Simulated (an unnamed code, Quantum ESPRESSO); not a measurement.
# LiTi in the Bh ordering: electron–phonon coupling with Quantum ESPRESSO

Wanted: phonons, linewidths and couplings of LiTi in the Bh ordering from a second program. The first relaxation steps of the session are not shown, so no cell shown is the starting entry, unless a step says so.

Program: the unnamed code and Quantum ESPRESSO 7.5. Level of theory: DFT PBEsol, scalar-relativistic, plane waves, PAW, in the first sound run; inputs show where later runs differ. Results are calculated unless marked as measured.

The structure was built from a prototype and need not be the compound's stable phase.

**1. The cell after earlier relaxation steps**

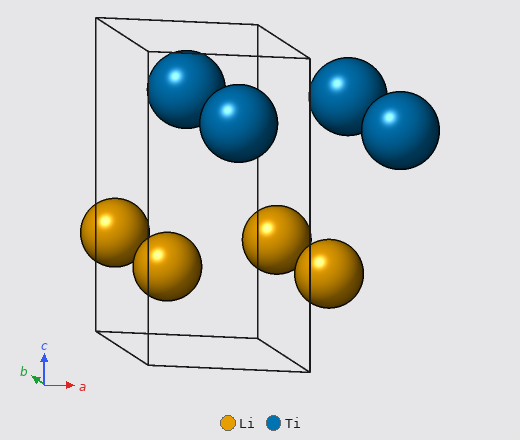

The starting structure, seen slightly off an axis (lithium orange, titanium blue). 2×2×1 cells are drawn.

**2. Relaxing tightly for phonons**

Residual forces and stress shift phonon frequencies, so the cell is relaxed again, with tight thresholds and the mesh and smearing of this input. Earlier relaxation steps are not shown.

The input, input.yaml:

```yaml
crystal:
  lattice:
    - [2.6965008969, 0.0, 0.0]
    - [-1.3482504485, 2.3352382781, 0.0]
    - [0.0, 0.0, 5.2492479625]
  atoms:
    - { symbol: Li, position: [0.3333333333, 0.6666666667, 0.25] }
    - { symbol: Ti, position: [0.6666666667, 0.3333333333, 0.75] }
kpoints:
  mp_grid: { grid: [12, 12, 6] }
hamiltonian:
  xc: pbesol
scf:
  occupations: { method: methfessel_paxton, width: 0.2 }
output:
  forces: true
  stress: true
  eigenvalues: true
relax:
  adjacent_minimum: "off"
  f_tol: 0.001
  max_steps: 60
  cell: { stress_tol: 0.01 }
```

Launch:

```console
> dft run input.yaml --threads 4 --pin off --max-ram 8192MiB --backend cpu --events-out ev --progress --plain --runs-dir out
```

Numbers of over 12 decimals in the logs are rounded to 6 here.

Log:

```text
[the first part of the log is left out]
  E_xc         = -106.818019
  E_vxc        = -134.629035  (∫ρ·V_xc dr)
  E_paw        = -1042.930022  (= ΣΔE_a)
  E_vpaw       = -183.504341  (= ΣTr[D̂ρ^β])
  E_aug_tail   = 0.000129  (compensation charges beyond the density's cutoff)
  E_ewald      = -986.632902
  E_core_change = 0.139384  (= ΣΔE_core)
  E_smearing   = -0.001311  (= −TS)
  E_closure    = 0.000000  (closes the sum)
  Σ components = -2676.297865   (vs F -2676.297865, Δ=0.00e0)
--- Forces (eV/Å), atoms counted from 1 ---
  atom   1  Li    -0.00000000     0.00000000     0.00000000
  atom   2  Ti     0.00000000    -0.00000000     0.00000000
  max |Σ_I F_I| component: 9.25e-18 eV/Å
--- Stress (GPa, compression-positive) ---
        0.002780       0.000000      -0.000000
        0.000000       0.002780       0.000000
       -0.000000       0.000000       0.002979
  P = ⅓ Tr σ = 0.0028 GPa (0.028 kbar)
--- Band table (eV; the first three rows and the last of 76) ---
  k-point 0: bands = ["-48.6557", "-37.4501", "-25.0376", "-24.4448", "-24.4448", "2.6356", "6.0173", "6.8475", "8.8966", "8.8966", "10.9783", "10.9783"]
  k-point 1: bands = ["-48.6557", "-37.4502", "-25.0375", "-24.4448", "-24.4448", "2.7237", "5.7304", "6.8961", "8.8970", "8.8970", "10.9767", "10.9767"]
  k-point 2: bands = ["-48.6557", "-37.4503", "-25.0374", "-24.4448", "-24.4448", "2.9377", "5.2036", "6.9432", "8.8979", "8.8979", "10.9734", "10.9734"]
  k-point 75: bands = ["-48.4330", "-37.3923", "-25.1543", "-25.1532", "-24.8508", "7.6052", "7.6779", "7.8081", "7.9181", "9.7127", "10.9761", "12.5725"]
--- Relaxed structure (3 steps of the walk, 3 accepted, 1 SCFs on fresh bases) ---
  F+E_penalty+E_count = -2676.29786478 eV   max|allowed force component| = 6.939e-17 eV/Å   (the final SCF, on the basis selected at the relaxed cell)
  cell:  # Å, volume = 33.0312 Å³
    - [2.694833, 2.8849655418068152e-11, 0]
    - [-1.347416, 2.333794, 0]
    - [0.0, 0, 5.252070]
  atoms:
    - { symbol: Li, position: [0.333333, 0.666667, 0.25] }
    - { symbol: Ti, position: [0.666667, 0.333333, 0.75] }
```

It took 4.2 s on 4 threads of Arm Neoverse V1, shared host; peak memory 0.36 GiB; 13 s of CPU time.

Little changed from the start: no atom moved by 0.005 Å and no cell edge by 0.1 %.

Numbers from this step:

| Item | Value |
| --- | --- |
| pressure | 0.002846 GPa |
| volume per atom | 16.52 Å³ |
| metallic on mesh | yes |
| gap on the k-mesh | 0 eV |

The largest force is now zero by symmetry and the largest stress component 0.0030 GPa.

**3. Second program, ground state**

ph.x needs a tightly converged ground state on the same k mesh; the cell is that of the step before.

This step: DFT PBEsol, scalar-relativistic, plane waves, GBRV ultrasoft pseudopotentials (Quantum ESPRESSO 7.5).

The input, pw.in:

```
&control
   calculation = 'scf'
   prefix = 'x'
   outdir = './tmp'
   pseudo_dir = './pseudo'
   tprnfor = .true.
   tstress = .true.
/
&system
   ibrav = 4
   celldm(1) = 5.09249609
   celldm(3) = 1.94894086
   nat = 2
   ntyp = 2
   ecutwfc = 52.0
   ecutrho = 416.0
   occupations = 'smearing'
   smearing = 'fd'
   degauss = 0.00734986
   nbnd = 17
/
&electrons
   conv_thr = 1.0d-11
   mixing_beta = 0.5
/
ATOMIC_SPECIES
 Li      6.9400  Li.upf
 Ti     47.8670  Ti.upf
ATOMIC_POSITIONS crystal
 Li     0.333333333   0.666666667   0.250000000
 Ti     0.666666667   0.333333333   0.750000000
K_POINTS automatic
 10 10 4 0 0 0
```

Launch:

```console
> OMP_NUM_THREADS=1 mpirun -n 4 pw.x -nk 4 -in pw.in > pw.x.log
```

Log:

```text
Program PWSCF v.7.5

     This program is part of the open-source Quantum ESPRESSO suite
     for quantum simulation of materials; please cite
         "P. Giannozzi et al., J. Phys.:Condens. Matter 21 395502 (2009);
         "P. Giannozzi et al., J. Phys.:Condens. Matter 29 465901 (2017);
         "P. Giannozzi et al., J. Chem. Phys. 152 154105 (2020);
     in publications or presentations arising from this work. More details at

     G-vector sticks info
     --------------------
     sticks:   dense  smooth     PW     G-vecs:    dense   smooth      PW
     Sum         745     367    121                32021    11271    1969

     Using Slab Decomposition

     bravais-lattice index     =            4
     lattice parameter (alat)  =       5.0925  a.u.
     unit-cell volume          =     222.9058 (a.u.)^3
     number of atoms/cell      =            2
     number of atomic types    =            2
     number of electrons       =        15.00
     number of Kohn-Sham states=           17
     kinetic-energy cutoff     =      52.0000  Ry
     charge density cutoff     =     416.0000  Ry
     scf convergence threshold =      1.0E-11
     mixing beta               =       0.5000
     number of iterations used =            8  plain     mixing
     Exchange-correlation= SLA  PW   PSX  PSC
                           (   1   4  10   8   0   0   0)

     celldm(1)=   5.092496  celldm(2)=   0.000000  celldm(3)=   1.948941
     celldm(4)=   0.000000  celldm(5)=   0.000000  celldm(6)=   0.000000

     crystal axes: (cart. coord. in units of alat)
               a(1) = (   1.000000   0.000000   0.000000 )
               a(2) = (  -0.500000   0.866025   0.000000 )
               a(3) = (   0.000000   0.000000   1.948941 )

     reciprocal axes: (cart. coord. in units 2 pi/alat)
               b(1) = (  1.000000  0.577350 -0.000000 )
               b(2) = (  0.000000  1.154701  0.000000 )
               b(3) = (  0.000000 -0.000000  0.513099 )

     PseudoPot. # 1 for Li read from file:
     ./pseudo/Li.upf
     Pseudo is Ultrasoft, Zval =  3.0
     Using radial grid of  751 points,  5 beta functions with:
                l(1) =   0
                l(2) =   0
                l(3) =   0
                l(4) =   1
                l(5) =   1
     Q(r) pseudized with 10 coefficients,  rinner =    1.150   1.150   1.150

     PseudoPot. # 2 for Ti read from file:
     ./pseudo/Ti.upf
     Pseudo is Ultrasoft + core correction, Zval = 12.0
     Using radial grid of  851 points,  6 beta functions with:
                l(1) =   0
                l(2) =   0
                l(3) =   1
                l(4) =   1
                l(5) =   2
                l(6) =   2
     Q(r) pseudized with  6 coefficients,  rinner =    1.000   1.000   1.000
                                                       1.000   1.000

     atomic species   valence    mass     pseudopotential
     Li                3.00     6.94000     Li( 1.00)
     Ti               12.00    47.86700     Ti( 1.00)

     12 Sym. Ops. (no inversion) found ( 6 have fractional translation)

   Cartesian axes

     site n.     atom                  positions (alat units)
         1        Li     tau(   1) = (  -0.0000000   0.5773503   0.4872352  )
         2        Ti     tau(   2) = (   0.5000000   0.2886751   1.4617056  )

     number of k points=    42  Fermi-Dirac smearing, width (Ry)=  0.0073
                       cart. coord. in units 2pi/alat
        k(    1) = (   0.0000000   0.0000000   0.0000000), wk =   0.0050000
        k(    2) = (   0.0000000   0.0000000   0.1282748), wk =   0.0100000
        k(    3) = (   0.0000000   0.0000000  -0.2565496), wk =   0.0050000
        k(    4) = (   0.0000000   0.1154701   0.0000000), wk =   0.0300000
        k(    5) = (   0.0000000   0.1154701   0.1282748), wk =   0.0600000
        k(    6) = (   0.0000000   0.1154701  -0.2565496), wk =   0.0300000
        k(    7) = (   0.0000000   0.2309401   0.0000000), wk =   0.0300000
        k(    8) = (   0.0000000   0.2309401   0.1282748), wk =   0.0600000
        k(    9) = (   0.0000000   0.2309401  -0.2565496), wk =   0.0300000
        k(   10) = (   0.0000000   0.3464102   0.0000000), wk =   0.0300000
        k(   11) = (   0.0000000   0.3464102   0.1282748), wk =   0.0600000
        k(   12) = (   0.0000000   0.3464102  -0.2565496), wk =   0.0300000
        k(   13) = (   0.0000000   0.4618802   0.0000000), wk =   0.0300000
        k(   14) = (   0.0000000   0.4618802   0.1282748), wk =   0.0600000
        k(   15) = (   0.0000000   0.4618802  -0.2565496), wk =   0.0300000
        k(   16) = (   0.0000000  -0.5773503   0.0000000), wk =   0.0150000
[...]
k(   35) = (   0.2000000   0.4618802   0.1282748), wk =   0.1200000
        k(   36) = (   0.2000000   0.4618802  -0.2565496), wk =   0.0600000
        k(   37) = (   0.2000000   0.5773503   0.0000000), wk =   0.0300000
        k(   38) = (   0.2000000   0.5773503   0.1282748), wk =   0.0600000
        k(   39) = (   0.2000000   0.5773503  -0.2565496), wk =   0.0300000
        k(   40) = (   0.3000000   0.5196152   0.0000000), wk =   0.0300000
        k(   41) = (   0.3000000   0.5196152   0.1282748), wk =   0.0600000
        k(   42) = (   0.3000000   0.5196152  -0.2565496), wk =   0.0300000

     Dense  grid:    32021 G-vectors     FFT dimensions: (  36,  36,  72)

     Smooth grid:    11271 G-vectors     FFT dimensions: (  24,  24,  48)

     Check: negative core charge=   -0.000003

     Initial potential from superposition of free atoms

     starting charge      13.5492, renormalised to      15.0000

     negative rho (up, down):  1.016E-03 0.000E+00
     Starting wfcs are   15 randomized atomic wfcs +    2 random wfcs

     Self-consistent Calculation

     iteration #  1     ecut=    52.00 Ry     beta= 0.50
     Davidson diagonalization with overlap
     ethr =  1.00E-02,  avg # of iterations =  6.1

     negative rho (up, down):  1.824E-03 0.000E+00

     total energy              =    -132.39509844 Ry
     estimated scf accuracy    <       2.52746080 Ry

     iteration #  2     ecut=    52.00 Ry     beta= 0.50
     Davidson diagonalization with overlap
     ethr =  1.00E-02,  avg # of iterations =  2.4

     negative rho (up, down):  4.677E-04 0.000E+00

     total energy              =    -133.09264501 Ry
     estimated scf accuracy    <       3.26804297 Ry

     iteration #  3     ecut=    52.00 Ry     beta= 0.50
     Davidson diagonalization with overlap
     ethr =  1.00E-02,  avg # of iterations =  1.3

[...]
negative rho (up, down):  3.593E-04 0.000E+00

     total energy              =    -133.47339336 Ry
     estimated scf accuracy    <       0.00000007 Ry

     iteration # 10     ecut=    52.00 Ry     beta= 0.50
     Davidson diagonalization with overlap
     ethr =  4.91E-10,  avg # of iterations =  1.8

     negative rho (up, down):  3.593E-04 0.000E+00

     total energy              =    -133.47339337 Ry
     estimated scf accuracy    <          8.5E-09 Ry

     iteration # 11     ecut=    52.00 Ry     beta= 0.50
     Davidson diagonalization with overlap
     ethr =  5.64E-11,  avg # of iterations =  1.8

     negative rho (up, down):  3.593E-04 0.000E+00

     total energy              =    -133.47339338 Ry
     estimated scf accuracy    <          3.0E-10 Ry

     iteration # 12     ecut=    52.00 Ry     beta= 0.50
     Davidson diagonalization with overlap
     ethr =  1.99E-12,  avg # of iterations =  3.0

     negative rho (up, down):  3.593E-04 0.000E+00

     End of self-consistent calculation

          k = 0.0000 0.0000 0.0000 (  1373 PWs)   bands (ev):

   -48.6997 -37.4922 -25.0708 -24.4868 -24.4868   2.5915   5.9784   6.8146
     8.8521   8.8521  10.9436  10.9436  12.3827  21.6179  24.9885  25.3677
    25.3677

          k = 0.0000 0.0000 0.1283 (  1409 PWs)   bands (ev):

   -48.6997 -37.4923 -25.0706 -24.4868 -24.4868   2.7770   5.4315   6.8878
     8.8530   8.8530  10.9404  10.9404  13.4093  19.4644  25.0535  25.3411
    25.3411

          k = 0.0000 0.0000-0.2565 (  1414 PWs)   bands (ev):

   -48.6997 -37.4924 -25.0704 -24.4868 -24.4868   3.0270   4.9037   6.9188
     8.8539   8.8539  10.9371  10.9371  15.1305  17.1251  25.0347  25.3099
    25.3099

          k = 0.0000 0.1155 0.0000 (  1406 PWs)   bands (ev):

   -48.6811 -37.4873 -25.0550 -24.5882 -24.5092   2.8983   6.2028   6.8329
     8.6013   9.1075  10.8730  10.9719  12.4234  22.0423  23.2472  24.2833
    25.3937

          k = 0.0000 0.1155 0.1283 (  1400 PWs)   bands (ev):

   -48.6811 -37.4874 -25.0549 -24.5882 -24.5092   3.0974   5.5803   7.0347
     8.6029   9.1085  10.7043  10.8687  13.6647  19.7151  23.5910  24.3604
    25.2708

          k = 0.0000 0.1155-0.2565 (  1402 PWs)   bands (ev):

   -48.6811 -37.4875 -25.0547 -24.5882 -24.5092   3.3777   5.0171   7.1186
     8.6042   9.1095  10.5766  10.8644  15.6118  17.2101  23.7698  24.4389
    25.0016

          k = 0.0000 0.2309 0.0000 (  1402 PWs)   bands (ev):

   -48.6321 -37.4745 -25.0137 -24.8490 -24.5673   3.7297   6.7299   6.8329
     8.1769   9.8214  10.6924  11.2054  12.5340  20.0703  22.6561  22.9105
    24.8352

          k = 0.0000 0.2309 0.1283 (  1407 PWs)   bands (ev):

   -48.6321 -37.4746 -25.0136 -24.8491 -24.5673   3.9563   5.9491   7.3338
     8.2014   9.8226  10.3391  10.6853  14.2017  19.7755  21.0845  22.8365
    23.7140

          k = 0.0000 0.2309-0.2565 (  1400 PWs)   bands (ev):

[...]
23.1882

          k = 0.0000 0.3464 0.0000 (  1414 PWs)   bands (ev):

[...]
23.3017

          k = 0.0000 0.3464 0.1283 (  1409 PWs)   bands (ev):

[...]
21.6137

          k = 0.0000 0.3464-0.2565 (  1410 PWs)   bands (ev):

[...]
21.9149

          k = 0.0000 0.4619 0.0000 (  1422 PWs)   bands (ev):

[...]
20.8163

          k = 0.0000 0.4619 0.1283 (  1420 PWs)   bands (ev):

[...]
20.8901

          k = 0.0000 0.4619-0.2565 (  1414 PWs)   bands (ev):

[...]
21.2134

          k = 0.0000-0.5774 0.0000 (  1412 PWs)   bands (ev):

[...]
20.1451

          k = 0.0000-0.5774 0.1283 (  1406 PWs)   bands (ev):

[...]
k = 0.0000-0.5774-0.2565 (  1416 PWs)   bands (ev):

[...]
k = 0.1000 0.1732 0.0000 (  1404 PWs)   bands (ev):

[...]
k = 0.1000 0.1732 0.1283 (  1404 PWs)   bands (ev):

[...]
k = 0.1000 0.1732-0.2565 (  1402 PWs)   bands (ev):

[...]
k = 0.1000 0.2887 0.0000 (  1407 PWs)   bands (ev):

[...]
k = 0.1000 0.2887 0.1283 (  1411 PWs)   bands (ev):

[...]
k = 0.1000 0.2887-0.2565 (  1410 PWs)   bands (ev):

[...]
k = 0.1000 0.4041 0.0000 (  1413 PWs)   bands (ev):

[...]
k = 0.1000 0.4041 0.1283 (  1409 PWs)   bands (ev):

[...]
k = 0.1000 0.4041-0.2565 (  1418 PWs)   bands (ev):

[...]
k = 0.1000 0.5196 0.0000 (  1422 PWs)   bands (ev):

[...]
k = 0.1000 0.5196 0.1283 (  1419 PWs)   bands (ev):

[...]
k = 0.1000 0.5196-0.2565 (  1406 PWs)   bands (ev):

[...]
k = 0.2000 0.3464 0.0000 (  1416 PWs)   bands (ev):

[...]
k = 0.2000 0.3464 0.1283 (  1412 PWs)   bands (ev):

[...]
k = 0.2000 0.3464-0.2565 (  1410 PWs)   bands (ev):

[...]
k = 0.2000 0.4619 0.0000 (  1421 PWs)   bands (ev):

[...]
k = 0.2000 0.4619 0.1283 (  1419 PWs)   bands (ev):

[...]
20.4909

          k = 0.2000 0.4619-0.2565 (  1410 PWs)   bands (ev):

[...]
20.0499

          k = 0.2000 0.5774 0.0000 (  1402 PWs)   bands (ev):

[...]
20.3249

          k = 0.2000 0.5774 0.1283 (  1415 PWs)   bands (ev):

[...]
20.3288

          k = 0.2000 0.5774-0.2565 (  1414 PWs)   bands (ev):

   -48.4861 -37.4370 -25.3828 -24.9459 -24.8916   6.6151   6.8758   8.6393
     8.6884   9.5317  10.3296  13.5329  13.5654  15.8337  18.1545  18.9282
    20.5289

          k = 0.3000 0.5196 0.0000 (  1410 PWs)   bands (ev):

   -48.4802 -37.4355 -25.2819 -25.0876 -24.8864   7.3238   7.4569   7.7054
     8.3872   8.6384  11.6357  13.0645  15.0921  15.9246  18.0365  18.1383
    19.5848

          k = 0.3000 0.5196 0.1283 (  1417 PWs)   bands (ev):

   -48.4802 -37.4355 -25.2820 -25.0876 -24.8865   7.2658   7.4269   7.8088
     8.3183   8.9675  11.5581  12.6237  14.5930  16.5421  17.3078  17.8464
    20.3566

          k = 0.3000 0.5196-0.2565 (  1400 PWs)   bands (ev):

   -48.4802 -37.4355 -25.2820 -25.0876 -24.8867   7.2336   7.3768   7.9097
     8.2474   9.6102  10.6730  12.9696  14.1686  16.3453  17.1305  17.8344
    21.1883

     the Fermi energy is     7.5382 ev

!    total energy              =    -133.47339338 Ry
     estimated scf accuracy    <          2.5E-12 Ry
     smearing contrib. (-TS)   =      -0.00492616 Ry
     internal energy E=F+TS    =    -133.46846722 Ry

     The total energy is F=E-TS. E is the sum of the following terms:
     one-electron contribution =     -81.89420090 Ry
     hartree contribution      =      42.15505083 Ry
     xc contribution           =     -21.21313643 Ry
     ewald contribution        =     -72.51618073 Ry

     convergence has been achieved in  12 iterations

     negative rho (up, down):  3.593E-04 0.000E+00

     Forces acting on atoms (cartesian axes, Ry/au):

     atom    1 type  1   force =     0.00000000    0.00000000    0.00000000
     atom    2 type  2   force =    -0.00000000   -0.00000000    0.00000000

     Total force =     0.000000     Total SCF correction =     0.000000

     Computing stress (Cartesian axis) and pressure

     negative rho (up, down):  3.593E-04 0.000E+00
          total   stress  (Ry/bohr**3)                   (kbar)     P=        0.15
   0.00000734  -0.00000000   0.00000000            1.08       -0.00        0.00
   0.00000000   0.00000734   0.00000000            0.00        1.08        0.00
   0.00000000   0.00000000  -0.00001167            0.00        0.00       -1.72

     Writing all to output data dir ./tmp/x.save/ :
     XML data file, charge density, pseudopotentials, collected wavefunctions

   JOB DONE.
```

Numbers from this step:

```yaml
pressure: 0.01467 GPa
```

With these potentials, mesh and smearing the cell is at 0.015 GPa.

[end of part 1 of 3]

[Logs are printed without paths, hosts, clocks, repeated set-up lines and the standing remarks that a program may print on its own settings, such as how far it seeks lower states.]

[Hosts, paths, dates, database ids (printed as entryN), source tags and the programs' standing remarks are cut or masked in the printed files.]
